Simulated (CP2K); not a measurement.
# Si2NH6 (SMILES [SiH2]N[SiH3]) at PM6

Aim: the vertical doublet–quartet gap of Si2NH6 at PM6, from 2 runs. 

The results are computed with CP2K 2026.2.

4 further runs of the same task are left out: 1 that didn't finish, 3 set aside as unsound or not needed. Runs told in other sessions of the task aren't counted.

## Step 1: The structure to begin with

Si2NH6 has 9 atoms, charge 0, and is taken as a doublet. SMILES: `[SiH2]N[SiH3]`. The shape is that of a PBE0-D4/def2-TZVP optimisation. This is one conformer, not always the lowest.

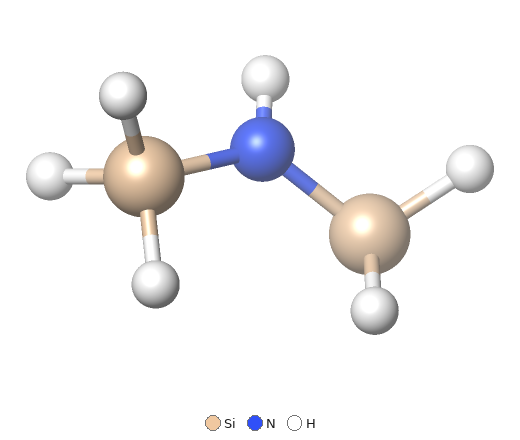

Viewed from a chosen angle; silicon light orange, nitrogen blue, hydrogen white.

## Step 2: A single-point energy at PM6

molecule.xyz reads:

```xyz
9

Si    -1.200900     0.925300    -0.948400
N      0.196900     0.625800     0.025200
Si     0.611700    -0.820500     0.880200
H     -1.616500    -0.372000    -1.554500
H     -0.842900     1.913400    -2.010900
H      0.764100     1.439300     0.222200
H      1.982600    -1.276500     0.525400
H     -0.378200    -1.853400     0.488500
H      0.571600    -0.627700     2.355400
```

job.inp reads:

```
&GLOBAL
 PROJECT_NAME job
 RUN_TYPE ENERGY
 PRINT_LEVEL MEDIUM
&END GLOBAL
&FORCE_EVAL
 METHOD QS
 &DFT
  CHARGE 0
  MULTIPLICITY 2
  UKS T
  # Quickstep
  &QS
   METHOD PM6
   EPS_DEFAULT 1.0E-10
   &SE
    &COULOMB
     CUTOFF [angstrom] 50
     RC_RANGE [angstrom] 0
    &END COULOMB
    &EXCHANGE
     CUTOFF [angstrom] 50
     RC_RANGE [angstrom] 0
    &END EXCHANGE
   &END SE
  &END QS
  &POISSON
   PERIODIC NONE
   POISSON_SOLVER ANALYTIC
  &END POISSON
  &SCF
   SCF_GUESS ATOMIC
   EPS_SCF 1.0E-06
   MAX_SCF 80
   ADDED_MOS 4
   &DIAGONALIZATION
    ALGORITHM STANDARD
   &END DIAGONALIZATION
   &MIXING
    METHOD DIRECT_P_MIXING
    ALPHA 0.4
   &END MIXING
  &END SCF
  # extra output
  &PRINT
   &MOMENTS
    PERIODIC F
    REFERENCE COM
    MAX_MOMENT 1
   &END MOMENTS
   &MO ON
    ENERGIES T
    OCCUPATION_NUMBERS T
    NDIGITS 6
    &EACH
     QS_SCF 0
    &END EACH
    ADD_LAST NUMERIC
   &END MO
   &HIRSHFELD OFF
   &END HIRSHFELD
  &END PRINT
 &END DFT
 # structure
 &SUBSYS
  &CELL
   ABC [angstrom] 11.6 11.8 12.4
   PERIODIC NONE
  &END CELL
  &TOPOLOGY
   COORD_FILE_NAME molecule.xyz
   COORD_FILE_FORMAT XYZ
   &CENTER_COORDINATES
   &END CENTER_COORDINATES
  &END TOPOLOGY
 &END SUBSYS
&END FORCE_EVAL
```

Launch:

```
OMP_NUM_THREADS=1 cp2k.psmp job.inp > job.out
```

Standard output:

```text
CP2K| version string:                                       CP2K version 2026.2
[...]
 GLOBAL| Method name                                                        CP2K
[...]
 GLOBAL| Run type                                                         ENERGY
[...]
                             - Atoms:                                          9
[...]
                             - Spherical basis functions:                     28
[...]
 Number of electrons:                                                         10
[...]
     1 P_Mix/Diag. 0.40E+00    0.0     0.38322147       -10.2713676042 -1.03E+01
[...]
    21 DIIS/Diag.  0.82E-07    0.0     0.00000065       -14.9309292677 -1.79E-12
  *** SCF run converged in    21 steps ***
  Core-core repulsion energy [eV]:                            775.10336280364379
  Core Hamiltonian energy [eV]:                              -621.46262911148710
  Two-electron integral energy [eV]:                        -1119.86396265977942
  Electronic energy [eV]:                                   -1181.39461044137693
  Total energy [eV]:                                         -406.29124763773297
  Atomic reference energy [eV]:                               407.14647894346746
  Heat of formation [kcal/mol]:                                19.72210399580601
[...]
 SE_DIPOLE| Moment [Debye]         -0.53184932      -0.83690250      -0.04237808
 SE_DIPOLE| Derivative [a.u.]       0.00000000       0.00000000       0.00000000
 ENERGY| Total FORCE_EVAL ( QS ) energy [hartree]            -14.930929267672706
[...]
```

Wall time 0.8 s (1 thread of AMD EPYC 9R45 (Zen 5), shared host); peak memory 0.24 GiB.

## Step 3: The quartet, same level

molecule.xyz is that of step 2.

job.inp reads:

```
&GLOBAL
    PROJECT_NAME job
    RUN_TYPE ENERGY
    PRINT_LEVEL MEDIUM
&END GLOBAL
&FORCE_EVAL
    METHOD Quickstep
    &DFT
        CHARGE 0
        MULTIPLICITY 4
        UKS T
        ! Quickstep
        &QS
            METHOD PM6
            EPS_DEFAULT 1.0E-10
            &SE
                &COULOMB
                    CUTOFF [angstrom] 50
                    RC_RANGE [angstrom] 0
                &END COULOMB
                &EXCHANGE
                    CUTOFF [angstrom] 50
                    RC_RANGE [angstrom] 0
                &END EXCHANGE
            &END SE
        &END QS
        ! no periodic images
        &POISSON
            PERIODIC NONE
            POISSON_SOLVER ANALYTIC
        &END POISSON
        &SCF
            SCF_GUESS ATOMIC
            EPS_SCF 1.0E-06
            MAX_SCF 80
            ADDED_MOS 4
            &DIAGONALIZATION
                ALGORITHM STANDARD
            &END DIAGONALIZATION
            &MIXING
                METHOD DIRECT_P_MIXING
                ALPHA 0.4
            &END MIXING
        &END SCF
        &PRINT
            &MOMENTS
                PERIODIC F
                REFERENCE COM
                MAX_MOMENT 1
            &END MOMENTS
            &MO ON
                ENERGIES T
                OCCUPATION_NUMBERS T
                NDIGITS 6
                &EACH
                    QS_SCF 0
                &END EACH
                ADD_LAST NUMERIC
            &END MO
            &HIRSHFELD OFF
            &END HIRSHFELD
        &END PRINT
    &END DFT
    ! atoms, cell and kinds
    &SUBSYS
        ! box in angstrom
        &CELL
            ABC [angstrom] 11.6 11.8 12.4
            PERIODIC NONE
        &END CELL
        &TOPOLOGY
            COORD_FILE_NAME molecule.xyz
            COORD_FILE_FORMAT XYZ
            &CENTER_COORDINATES
            &END CENTER_COORDINATES
        &END TOPOLOGY
    &END SUBSYS
&END FORCE_EVAL
```

Launch:

```
OMP_NUM_THREADS=1 cp2k.psmp -i job.inp -o job.out
```

Standard output:

```text
CP2K| version string:                                       CP2K version 2026.2
[...]
 GLOBAL| Method name                                                        CP2K
[...]
 GLOBAL| Run type                                                         ENERGY
[...]
                             - Atoms:                                          9
[...]
                             - Spherical basis functions:                     28
[...]
 Number of electrons:                                                         11
[...]
     1 P_Mix/Diag. 0.40E+00    0.0     0.42519634       -10.2713676042 -1.03E+01
[...]
    38 DIIS/Diag.  0.11E-06    0.0     0.00000066       -14.7706034529 -2.67E-12
  *** SCF run converged in    38 steps ***
  Core-core repulsion energy [eV]:                            775.10336280364379
  Core Hamiltonian energy [eV]:                              -604.11876320027545
  Two-electron integral energy [eV]:                        -1145.82631990473988
  Electronic energy [eV]:                                   -1177.03192315264528
  Total energy [eV]:                                         -401.92856034900143
  Atomic reference energy [eV]:                               407.14647894346746
  Heat of formation [kcal/mol]:                               120.32807086420947
[...]
 SE_DIPOLE| Moment [Debye]         -3.64974474       0.45740494      -2.77709901
 SE_DIPOLE| Derivative [a.u.]       0.00000000       0.00000000       0.00000000
 ENERGY| Total FORCE_EVAL ( QS ) energy [hartree]            -14.770603452869267
[...]
```

It took 0.82 s on 1 thread of AMD EPYC 9R45 (Zen 5), shared host; peak memory 0.24 GiB.

## Step 4: What came out

Level: PM6.

```
                                        quantity           value
                           doublet: total energy    -14.93093 Eh
                          doublet: dipole moment          0.99 D
     doublet: HOMO energy (highest over α and β)        -6.98 eV
      doublet: LUMO energy (lowest over α and β)        -0.95 eV
                      doublet: heat of formation   19.7 kcal/mol
                           quartet: total energy    -14.77060 Eh
                          quartet: dipole moment          4.61 D
     quartet: HOMO energy (highest over α and β)        -5.83 eV
      quartet: LUMO energy (lowest over α and β)        -4.14 eV
                      quartet: heat of formation  120.3 kcal/mol
vertical energy of the quartet above the doublet        4.363 eV
```

**Reading.** At this shape the quartet lies 4.36 eV (101 kcal/mol) above the doublet.
